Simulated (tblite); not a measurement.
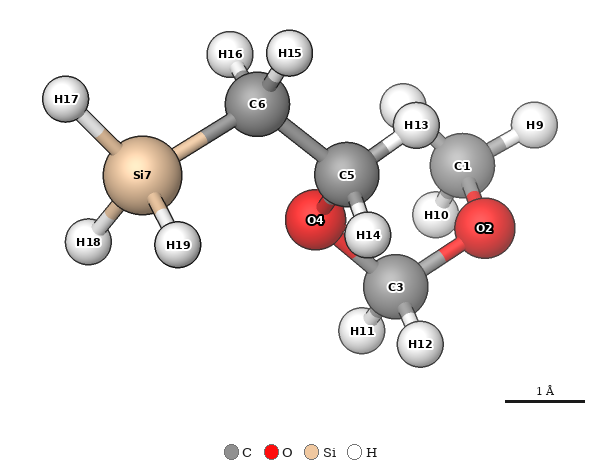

**Figure 1.** The starting structure (ball-and-stick view, seen at a tilt; atoms are numbered from 1 in the order of the input). Bond lengths as drawn: C–C 1.54 Å, C–H 1.08 to 1.10 Å, C–O 1.42 to 1.44 Å, C–Si 1.86 Å and H–Si 1.48 to 1.49 Å.

Geometry relaxation, with input and output: C$_{4}$H$_{12}$O$_{2}$Si (part 1 of 4)

System: C$_{4}$H$_{12}$O$_{2}$Si, SMILES COCOCC[SiH3].
Method: GFN2-xTB geometry optimisation, gas phase (tblite 0.8.0).

It belongs to a series of runs on one base structure; here: Si replaced by C.

## Input file
```
{"job": {"kind": "relax", "xc": "GFN2-xTB", "basis": "xTB"}, "charge": 0, "multiplicity": 1}
C      3.070200    -0.215200    -0.036700
O      2.283700     0.393300     0.984700
C      1.166900    -0.408300     1.337200
O      0.188900    -0.450700     0.282400
C     -0.446300     0.801800     0.094600
C     -1.466100     0.671000    -1.045800
Si    -3.030800    -0.236000    -0.614300
H      2.484700    -0.300800    -0.952600
H      3.927600     0.427800    -0.235500
H      3.424400    -1.194800     0.284600
H      1.472200    -1.429300     1.564000
H      0.700100     0.003200     2.244200
H      0.307800     1.540400    -0.196500
H     -0.914300     1.142100     1.013900
H     -1.747500     1.686300    -1.371300
H     -0.997400     0.168600    -1.885200
H     -3.960400    -0.212300    -1.765700
H     -2.769700    -1.660200    -0.247600
H     -3.703700     0.436000     0.538100
```

The first line tells a small driver script what to run in tblite; the rest is the geometry in Å.

Launched with:
```bash
OMP_NUM_THREADS=1 python <driver script> task.json out
```

## What the program printed
```
step      E/eV     max force
  0    -667.39122    1.561
  1    -667.47634    0.612
  2    -667.49790    0.368
  3    -667.50996    0.289
  4    -667.52062    0.304
  5    -667.52775    0.247
  6    -667.53224    0.182
  7    -667.53441    0.102
  8    -667.53565    0.077
  9    -667.53660    0.079
 10    -667.53754    0.091
 11    -667.53855    0.100
 12    -667.53972    0.088
 13    -667.54103    0.081
 14    -667.54237    0.100
 15    -667.54352    0.084
 16    -667.54440    0.059
 17    -667.54504    0.058
 18    -667.54554    0.057
 19    -667.54601    0.054
 20    -667.54656    0.057
 21    -667.54729    0.078
 22    -667.54823    0.088
 23    -667.54935    0.091
 24    -667.55053    0.078
 25    -667.55169    0.082
 26    -667.55288    0.076
 27    -667.55417    0.081
 28    -667.55553    0.085
 29    -667.55684    0.078
 30    -667.55793    0.072
 31    -667.55879    0.065
 32    -667.55958    0.091
 33    -667.56040    0.098
 34    -667.56124    0.079
 35    -667.56195    0.062
 36    -667.56248    0.054
 37    -667.56300    0.075
 38    -667.56365    0.085
 39    -667.56437    0.069
 40    -667.56496    0.053
 41    -667.56537    0.057
 42    -667.56577    0.067
 43    -667.56634    0.071
 44    -667.56710    0.088
 45    -667.56781    0.062
 46    -667.56825    0.042
 47    -667.56854    0.038
 48    -667.56882    0.061
 49    -667.56909    0.059
 50    -667.56929    0.033
 51    -667.56943    0.035
 52    -667.56958    0.034
 53    -667.56978    0.044
 54    -667.57003    0.048
 55    -667.57026    0.031
 56    -667.57043    0.030
 57    -667.57059    0.030
 58    -667.57079    0.045
 59    -667.57107    0.056
 60    -667.57140    0.052
 61    -667.57173    0.039
 62    -667.57206    0.039
 63    -667.57241    0.051
 64    -667.57275    0.051
 65    -667.57301    0.037
 66    -667.57319    0.034
 67    -667.57336    0.030
 68    -667.57359    0.047
 69    -667.57388    0.062
 70    -667.57422    0.059
 71    -667.57456    0.042
 72    -667.57493    0.045
 73    -667.57532    0.041
 74    -667.57574    0.056
 75    -667.57615    0.047
 76    -667.57660    0.045
 77    -667.57688    0.039
 78    -667.57721    0.042
 79    -667.57753    0.044
 80    -667.57793    0.048
 81    -667.57850    0.056
 82    -667.57924    0.064
 83    -667.57992    0.072
 84    -667.58045    0.067
 85    -667.58075    0.085
 86    -667.58145    0.069
 87    -667.58236    0.057
 88    -667.58379    0.046
 89    -667.58463    0.050
 90    -667.58500    0.041
 91    -667.58538    0.042
 92    -667.58559    0.044
 93    -667.58597    0.045
 94    -667.58644    0.049
 95    -667.58673    0.049
 96    -667.58690    0.043
 97    -667.58716    0.039
 98    -667.58742    0.033
 99    -667.58773    0.044
100    -667.58802    0.038
101    -667.58826    0.037
102    -667.58856    0.042
103    -667.58898    0.043
104    -667.58957    0.075
105    -667.58980    0.063
106    -667.59068    0.062
107    -667.59137    0.056
108    -667.59188    0.049
109    -667.59230    0.048
110    -667.59267    0.039
111    -667.59293    0.047
112    -667.59311    0.036
113    -667.59326    0.033
114    -667.59348    0.039
115    -667.59376    0.057
116    -667.59408    0.060
117    -667.59437    0.048
118    -667.59461    0.024
119    -667.59480    0.022
120    -667.59497    0.027
121    -667.59516    0.041
122    -667.59536    0.036
123    -667.59555    0.031
124    -667.59570    0.026
125    -667.59581    0.025
126    -667.59587    0.019
127    -667.59591    0.015
128    -667.59597    0.013
129    -667.59602    0.014
130    -667.59607    0.014
131    -667.59611    0.015
132    -667.59615    0.015
133    -667.59619    0.015
134    -667.59622    0.011
135    -667.59623    0.011
136    -667.59625    0.010
```

## Trajectory as extended XYZ (Å, eV, eV/Å), 43 of the 137 frames kept, from step=0 to step=136
```
19
Properties=species:S:1:pos:R:3:forces:R:3 step=0 energy=-667.39122
C     3.0702   -0.2152   -0.0367   -0.1670   0.3580   0.1320
O     2.2837    0.3933    0.9847   -0.4070  -0.6810   0.2060
C     1.1669   -0.4083    1.3372   -0.3580   0.6590  -0.9890
O     0.1889   -0.4507    0.2824    0.6790  -0.1120   1.0940
C    -0.4463    0.8018    0.0946    0.0440  -0.1770  -0.9020
C    -1.4661    0.6710   -1.0458    0.3730   0.7100   0.0860
Si   -3.0308   -0.2360   -0.6143   -1.0410  -0.9310   0.6980
H     2.4847   -0.3008   -0.9526   -0.0430  -0.1670  -0.0730
H     3.9276    0.4278   -0.2355   -0.1030   0.0890   0.1860
H     3.4244   -1.1948    0.2846   -0.0190  -0.1330  -0.0040
H     1.4722   -1.4293    1.5640    0.0050  -0.2830  -0.3060
H     0.7001    0.0032    2.2442    0.2230   0.3010  -0.1230
H     0.3078    1.5404   -0.1965    0.1530   0.1430   0.0590
H    -0.9143    1.1421    1.0139   -0.2070   0.0140   0.3110
H    -1.7475    1.6863   -1.3713    0.2680  -0.2550   0.0400
H    -0.9974    0.1686   -1.8852    0.2410   0.0830  -0.1060
H    -3.9604   -0.2123   -1.7657    0.2060   0.0360   0.1550
H    -2.7697   -1.6602   -0.2476   -0.0610   0.5150  -0.1310
H    -3.7037    0.4360    0.5381    0.2120  -0.1690  -0.3340
19
Properties=species:S:1:pos:R:3:forces:R:3 step=3 energy=-667.50996
C     3.0618   -0.2085   -0.0317   -0.0170  -0.0540  -0.0170
O     2.2752    0.3738    0.9926    0.0640   0.0300   0.0220
C     1.1562   -0.3978    1.3169    0.0460  -0.0650   0.1350
O     0.2004   -0.4534    0.3113   -0.2310   0.0180  -0.1540
C    -0.4416    0.7994    0.0774    0.0020   0.0150   0.0600
C    -1.4649    0.6763   -1.0444   -0.0720  -0.1330   0.0330
Si   -3.0609   -0.2639   -0.5910    0.1260   0.1100  -0.0750
H     2.4832   -0.3094   -0.9548   -0.0120  -0.0640   0.0110
H     3.9202    0.4354   -0.2228   -0.1360   0.0940   0.1690
H     3.4213   -1.1966    0.2821   -0.0400   0.0080  -0.0410
H     1.4659   -1.4328    1.5420   -0.1280  -0.0420  -0.2320
H     0.7157    0.0225    2.2354    0.1630   0.2380  -0.0220
H     0.3172    1.5465   -0.1936    0.0630  -0.0100   0.0240
H    -0.9181    1.1379    1.0147    0.0160  -0.0490  -0.1030
H    -1.7347    1.6831   -1.3714    0.0960  -0.0320   0.0170
H    -0.9874    0.1766   -1.8878    0.0480   0.0750  -0.0060
H    -3.9511   -0.2110   -1.7582    0.0370  -0.0020   0.0380
H    -2.7714   -1.6447   -0.2510    0.0270  -0.1570   0.0600
H    -3.6969    0.4295    0.5270   -0.0530   0.0190   0.0810
19
Properties=species:S:1:pos:R:3:forces:R:3 step=6 energy=-667.53224
C     3.0557   -0.2110   -0.0307    0.0170  -0.0120  -0.0100
O     2.2761    0.3662    0.9967   -0.0540  -0.0180  -0.0740
C     1.1530   -0.3981    1.3166   -0.0380   0.0310  -0.0660
O     0.1859   -0.4526    0.3126    0.0480   0.0170   0.0160
C    -0.4400    0.8002    0.0746   -0.0260   0.0040  -0.0060
C    -1.4666    0.6678   -1.0425    0.1440   0.1040  -0.0390
Si   -3.0588   -0.2674   -0.5858    0.1300   0.0080   0.0120
H     2.4806   -0.3200   -0.9547   -0.0170   0.0210   0.0030
H     3.9020    0.4508   -0.1980   -0.0200   0.0460   0.0190
H     3.4164   -1.1981    0.2767    0.0310  -0.0460   0.0020
H     1.4471   -1.4408    1.5065   -0.0880  -0.0530   0.0080
H     0.7411    0.0577    2.2296    0.0130   0.0010   0.0300
H     0.3271    1.5461   -0.1898   -0.0380  -0.0730  -0.0030
H    -0.9195    1.1325    1.0056   -0.0460   0.0720   0.0490
H    -1.7191    1.6782   -1.3692   -0.0400   0.0120   0.0130
H    -0.9778    0.1877   -1.8894    0.0100  -0.0500  -0.0230
H    -3.9436   -0.2106   -1.7519   -0.0130  -0.0070  -0.0190
H    -2.7695   -1.6541   -0.2457    0.0050  -0.0490   0.0390
H    -3.6999    0.4284    0.5315   -0.0180  -0.0060   0.0490
19
Properties=species:S:1:pos:R:3:forces:R:3 step=10 energy=-667.53754
C     3.0563   -0.2141   -0.0326   -0.0060  -0.0010  -0.0130
O     2.2702    0.3624    0.9889    0.0100  -0.0110   0.0180
C     1.1481   -0.3981    1.3130   -0.0090  -0.0270   0.0230
O     0.1825   -0.4503    0.3132   -0.0910   0.0000  -0.0020
C    -0.4417    0.8025    0.0770   -0.0110   0.0320  -0.0090
C    -1.4561    0.6739   -1.0475   -0.0620  -0.0260  -0.0020
Si   -3.0447   -0.2679   -0.5826   -0.0050  -0.0020  -0.0090
H     2.4792   -0.3198   -0.9557    0.0250  -0.0080  -0.0270
H     3.8954    0.4597   -0.1909   -0.0060  -0.0130  -0.0140
H     3.4200   -1.2023    0.2749    0.0140   0.0280  -0.0170
H     1.4289   -1.4463    1.5007   -0.0270  -0.0030   0.0270
H     0.7481    0.0629    2.2301   -0.0220  -0.0290  -0.0030
H     0.3279    1.5398   -0.1890    0.0390   0.0380   0.0140
H    -0.9255    1.1410    1.0073    0.0010   0.0180  -0.0340
H    -1.7206    1.6824   -1.3690    0.0130   0.0010  -0.0220
H    -0.9717    0.1845   -1.8934    0.0230   0.0340   0.0170
H    -3.9391   -0.2120   -1.7484    0.0510  -0.0130   0.0460
H    -2.7679   -1.6595   -0.2390    0.0190   0.0150   0.0200
H    -3.6992    0.4242    0.5356    0.0430  -0.0340  -0.0130
19
Properties=species:S:1:pos:R:3:forces:R:3 step=13 energy=-667.54103
C     3.0553   -0.2164   -0.0366   -0.0180   0.0160   0.0000
O     2.2635    0.3541    0.9840   -0.0070  -0.0290   0.0350
C     1.1393   -0.4025    1.3112   -0.0400  -0.0030  -0.0030
O     0.1653   -0.4478    0.3174   -0.0290   0.0080   0.0200
C    -0.4449    0.8110    0.0768    0.0010   0.0180  -0.0370
C    -1.4547    0.6782   -1.0533    0.0360   0.0350   0.0350
Si   -3.0330   -0.2723   -0.5784    0.0440   0.0070  -0.0160
H     2.4830   -0.3206   -0.9626    0.0210  -0.0240  -0.0240
H     3.8893    0.4656   -0.1885   -0.0010  -0.0200  -0.0210
H     3.4274   -1.2014    0.2699    0.0000   0.0180  -0.0220
H     1.4056   -1.4520    1.5025    0.0350  -0.0370  -0.0030
H     0.7488    0.0595    2.2300   -0.0510   0.0110   0.0310
H     0.3353    1.5407   -0.1855   -0.0130   0.0130   0.0120
H    -0.9322    1.1552    1.0035    0.0120   0.0190  -0.0460
H    -1.7211    1.6880   -1.3743    0.0120  -0.0590  -0.0300
H    -0.9610    0.1874   -1.8947   -0.0220   0.0670   0.0400
H    -3.9249   -0.2164   -1.7368   -0.0370  -0.0190  -0.0640
H    -2.7622   -1.6597   -0.2285    0.0530  -0.0500   0.0240
H    -3.6886    0.4124    0.5364    0.0040   0.0280   0.0690
19
Properties=species:S:1:pos:R:3:forces:R:3 step=16 energy=-667.54440
C     3.0518   -0.2172   -0.0406   -0.0150  -0.0120   0.0090
O     2.2553    0.3423    0.9835   -0.0310  -0.0050  -0.0070
C     1.1257   -0.4087    1.3113   -0.0040  -0.0090   0.0260
O     0.1447   -0.4445    0.3238    0.0580   0.0000   0.0090
C    -0.4466    0.8218    0.0744    0.0310  -0.0080   0.0390
C    -1.4508    0.6855   -1.0548    0.0160   0.0110  -0.0020
Si   -3.0184   -0.2767   -0.5752   -0.0390  -0.0250   0.0240
H     2.4895   -0.3243   -0.9727   -0.0200  -0.0090   0.0110
H     3.8833    0.4685   -0.1897   -0.0180   0.0090   0.0010
H     3.4349   -1.1981    0.2618   -0.0110  -0.0250  -0.0070
H     1.3868   -1.4609    1.5043    0.0120   0.0050  -0.0370
H     0.7416    0.0557    2.2333   -0.0250   0.0010   0.0040
H     0.3418    1.5443   -0.1811   -0.0010   0.0000  -0.0210
H    -0.9375    1.1730    0.9941   -0.0060   0.0440   0.0240
H    -1.7211    1.6884   -1.3845   -0.0250   0.0350  -0.0200
H    -0.9522    0.1985   -1.8920    0.0090  -0.0040  -0.0350
H    -3.9145   -0.2238   -1.7330   -0.0150  -0.0260  -0.0340
H    -2.7486   -1.6647   -0.2153    0.0580   0.0020  -0.0070
H    -3.6756    0.4036    0.5452    0.0250   0.0160   0.0250
19
Properties=species:S:1:pos:R:3:forces:R:3 step=19 energy=-667.54601
C     3.0482   -0.2191   -0.0413   -0.0090  -0.0130   0.0030
O     2.2494    0.3373    0.9833    0.0260   0.0220   0.0090
C     1.1200   -0.4122    1.3143    0.0220   0.0100  -0.0070
O     0.1409   -0.4426    0.3269   -0.0240   0.0150  -0.0170
C    -0.4449    0.8262    0.0765   -0.0280   0.0170  -0.0210
C    -1.4481    0.6898   -1.0557   -0.0360  -0.0150  -0.0160
Si   -3.0155   -0.2802   -0.5725    0.0080   0.0180  -0.0200
H     2.4894   -0.3274   -0.9756   -0.0360  -0.0030   0.0210
H     3.8776    0.4704   -0.1898   -0.0330  -0.0020   0.0130
H     3.4362   -1.1995    0.2574   -0.0220  -0.0120   0.0080
H     1.3810   -1.4651    1.5006    0.0030  -0.0020  -0.0040
H     0.7350    0.0540    2.2357    0.0060  -0.0240   0.0010
H     0.3448    1.5460   -0.1817    0.0110  -0.0030  -0.0110
H    -0.9394    1.1858    0.9924    0.0270   0.0020   0.0090
H    -1.7235    1.6912   -1.3907   -0.0010  -0.0030   0.0260
H    -0.9480    0.2039   -1.8941   -0.0050  -0.0010   0.0020
H    -3.9119   -0.2309   -1.7353    0.0210  -0.0290   0.0340
H    -2.7343   -1.6670   -0.2105    0.0420   0.0290  -0.0170
H    -3.6667    0.4021    0.5527    0.0270  -0.0060  -0.0130
19
Properties=species:S:1:pos:R:3:forces:R:3 step=23 energy=-667.54935
C     3.0356   -0.2270   -0.0413   -0.0160   0.0280   0.0090
O     2.2420    0.3301    0.9868   -0.0250  -0.0350   0.0310
C     1.1104   -0.4160    1.3156   -0.0550   0.0020  -0.0370
O     0.1262   -0.4324    0.3299   -0.0020  -0.0110   0.0020
C    -0.4480    0.8416    0.0737    0.0430  -0.0130  -0.0170
C    -1.4495    0.6981   -1.0618    0.0670   0.0520   0.0330
Si   -3.0030   -0.2842   -0.5701    0.0740  -0.0050   0.0190
H     2.4739   -0.3356   -0.9737   -0.0430   0.0020   0.0230
H     3.8542    0.4741   -0.1865    0.0420  -0.0250  -0.0350
H     3.4305   -1.2073    0.2513   -0.0290   0.0270   0.0260
H     1.3670   -1.4731    1.4894   -0.0150   0.0310  -0.0030
H     0.7243    0.0408    2.2413    0.0400  -0.0120   0.0060
H     0.3535    1.5480   -0.1883   -0.0300   0.0070  -0.0260
H    -0.9343    1.2157    0.9900    0.0130  -0.0360  -0.0510
H    -1.7304    1.6980   -1.3955   -0.0040   0.0050   0.0110
H    -0.9409    0.2158   -1.8981   -0.0320   0.0110   0.0230
H    -3.8999   -0.2589   -1.7290   -0.0290  -0.0150   0.0090
H    -2.6850   -1.6608   -0.2061    0.0200  -0.0090  -0.0070
H    -3.6363    0.3961    0.5649   -0.0180  -0.0030  -0.0160
19
Properties=species:S:1:pos:R:3:forces:R:3 step=26 energy=-667.55288
C     3.0190   -0.2316   -0.0397   -0.0110   0.0110   0.0070
O     2.2317    0.3194    0.9958   -0.0310   0.0290  -0.0100
C     1.0935   -0.4203    1.3129    0.0150  -0.0340   0.0560
O     0.1083   -0.4232    0.3311    0.0460  -0.0300  -0.0210
C    -0.4454    0.8570    0.0674    0.0520  -0.0110   0.0200
C    -1.4441    0.7138   -1.0645   -0.0200   0.0050  -0.0180
Si   -2.9776   -0.2882   -0.5663   -0.0300  -0.0360   0.0210
H     2.4482   -0.3437   -0.9665   -0.0230   0.0200   0.0230
H     3.8345    0.4727   -0.1891    0.0270  -0.0370  -0.0470
H     3.4184   -1.2111    0.2496   -0.0170   0.0220   0.0200
H     1.3491   -1.4779    1.4773   -0.0380  -0.0380  -0.0140
H     0.7186    0.0231    2.2486   -0.0150   0.0290   0.0090
H     0.3601    1.5524   -0.2006    0.0530   0.0400  -0.0300
H    -0.9256    1.2420    0.9797   -0.0230  -0.0070   0.0020
H    -1.7383    1.7073   -1.3978    0.0080   0.0750  -0.0100
H    -0.9383    0.2307   -1.8992    0.0170   0.0140  -0.0420
H    -3.8899   -0.2929   -1.7172    0.0110   0.0040   0.0510
H    -2.6265   -1.6550   -0.2032    0.0140  -0.0430   0.0070
H    -3.6055    0.3884    0.5743   -0.0360  -0.0120  -0.0220
```

Time and hardware: the GFN2-xTB geometry optimisation behind this (19 atoms in its input) took 0.77 s on one thread of Arm Neoverse V2, with a peak memory of 0.18 GiB. The host was shared with other jobs, which can slow a run.
